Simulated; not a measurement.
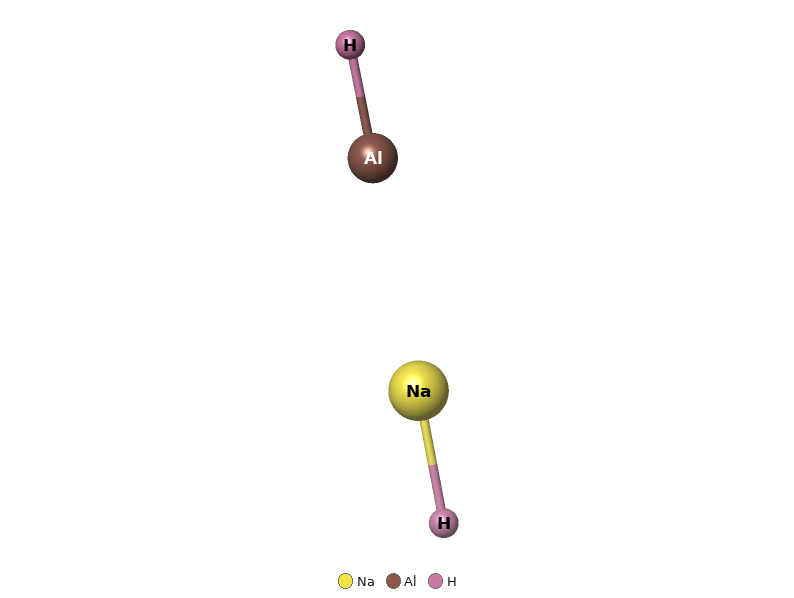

The computed structure is the end point of a PBE0-D4/def2-TZVP optimisation. No frequency run is at hand to confirm it as a minimum. Method: RKS PBE0-D4/def2-TZVPP.

Predict the main results.

The species is AlH2Na.
- HOMO energy (Kohn–Sham orbital): −4.65 eV
- LUMO energy (Kohn–Sham orbital): −2.86 eV
- HOMO–LUMO gap: 1.80 eV

Cost: the PBE0-D4/def2-TZVPP run behind this (4 atoms in its input) took 1.4 s (wall time) on 2 threads of Arm Neoverse N1. The host was shared with other jobs. The program was a development build.
